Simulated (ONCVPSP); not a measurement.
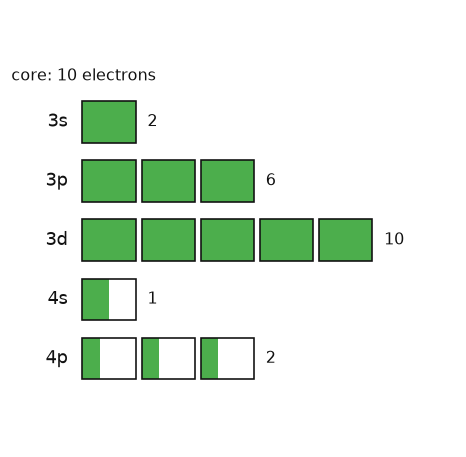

Figure 1. The valence shells of the reference configuration: a box for each of the 2l + 1 orbitals, shaded by the share of the shell that is filled, with the electron count at the right. The shells are those of the unaltered input.

**Pseudopotential generation, with input and output: Ga**

System: gallium (Ga, Z = 31), core [Ne], reference valence 3s2 3p6 3d10 4s1 4p2, valence charge 21. (This line and the method describe the unaltered input from which the odd one was made.)
Method: ONCV potential, PBE, fully relativistic, made with ONCVPSP 4.0.1.

## The input
```
# ATOM AND REFERENCE CONFIGURATION
# atsym  z   nc   nv     iexc    psfile
  Ga 31.00    3    5        4      upf
#
#   n    l    f
    1    0    2.00
    2    0    2.00
    2    1    6.00
    3    0    2.00
    3    1    6.00
    3    2   10.00
    4    0    1.00
    4    1    2.00
#
# PSEUDOPOTENTIAL AND OPTIMIZATION
# lmax
    2
#
#   l,   rc,      ep,       ncon, nbas, qcut
    0    1.05    0.00    4    8   11.50
    1    5.90    0.00    3    7   11.70
    2    0.75    0.00    4    8   20.50
#
# LOCAL POTENTIAL
# lloc, lpopt,  rc(5),   dvloc0
    4    5    0.55    0.00
#
# VANDERBILT-KLEINMAN-BYLANDER PROJECTORs
# l, nproj, debl
    0    2    1.70
    1    2    1.60
    2    2    0.90
#
# MODEL CORE CHARGE
# icmod, fcfact, rcfact
    3    3.00    1.25
#
# LOG DERIVATIVE ANALYSIS
# epsh1, epsh2, depsh
   -7.00    5.00    0.04
#
# OUTPUT GRID
# rlmax, drl
    6.00    0.01
#
# TEST CONFIGURATIONS
# ncnf
    4
# nvcnf
#   n    l    f
    5
    3    0    2.00
    3    1    6.00
    3    2   10.00
    4    0    2.00
    4    1    1.00
#
    5
    3    0    2.00
    3    1    6.00
    3    2   10.00
    4    0    2.00
    4    1    0.00
#
    5
    3    0    2.00
    3    1    6.00
    3    2   10.00
    4    0    1.00
    4    1    0.00
#
    5
    3    0    2.00
    3    1    5.00
    3    2   10.00
    4    0    2.00
    4    1    1.00
#
```

Command:
```bash
oncvpspr.x < Ga.dat > Ga.out
```

## Log (extracts)
```
ONCVPSP  (Optimized Norm-Conservinng Vanderbilt PSeudopotential)
relativistic version 4.0.1

#   n    l    f        energy (Ha)
    1    0    2.00    -3.7590916D+02
    2    0    2.00    -4.6439881D+01
    2    1    6.00    -4.0100462D+01    -4.1116765D+01
    3    0    2.00    -5.5129348D+00
    3    1    6.00    -3.6595569D+00    -3.7927595D+00
    3    2   10.00    -7.6605662D-01    -7.8307372D-01
    4    0    1.00    -3.6903931D-01
    4    1    2.00    -1.2145400D-01    -1.2636128D-01

Reference configufation results
  iterations    28
  all-electron total energy (Ha)   -1.94377850D+03

Begin loop to  construct optimized pseudo wave functions
and semi-local pseudopoentials for all angular momenta

Calculating optimized projector #   1

 for l=   0

    Fraction of norm inside rc  0.933064
    Optimizing pswf for qcut=  11.52 a_B^-1,  ecut=  66.31 Ha
    Residual kinetic energy error=  7.00D-06 Ha

    Energy error per electron        Cutoff
         Ha          eV             Ha
         0.01000     0.27211       36.85
         0.00100     0.02721       48.77
         0.00010     0.00272       57.37
         0.00001     0.00027       65.09

Calculating optimized projector #   2

 for l=   0

    Fraction of norm inside rc  0.041912
    Optimizing pswf for qcut=  11.52 a_B^-1,  ecut=  66.31 Ha
    Residual kinetic energy error=  5.28D-06 Ha

    Energy error per electron        Cutoff
         Ha          eV             Ha
         0.01000     0.27211       21.94
         0.00100     0.02721       43.07
         0.00010     0.00272       54.88
         0.00001     0.00027       63.90

Calculating optimized projector #   1

 for l=   1

    Fraction of norm inside rc  1.000000
    Optimizing pswf for qcut=  11.70 a_B^-1,  ecut=  68.43 Ha
    Residual kinetic energy error=  7.00D-18 Ha
 ERROR pspot:  first pseudo wave function has node,          program will stop
 ERROR pspot: try changing psp parameters for this l
```

## Outcome

| quantity | value |
| --- | --- |
| outcome | ended with an error |
| hardware | 1 CPU thread, shared host |
| wall time | 1 s |

## What went wrong

This input holds a deliberate fault: rc of l = 1 set to 5.90 bohr. The generator stopped with the message “ERROR pspot: first pseudo wave function has node, program will stop”. In words: the optimised pseudo-wave of the first projector has a node, so the radial equation cannot be inverted for a potential. It was at work on the p channel when it stopped.
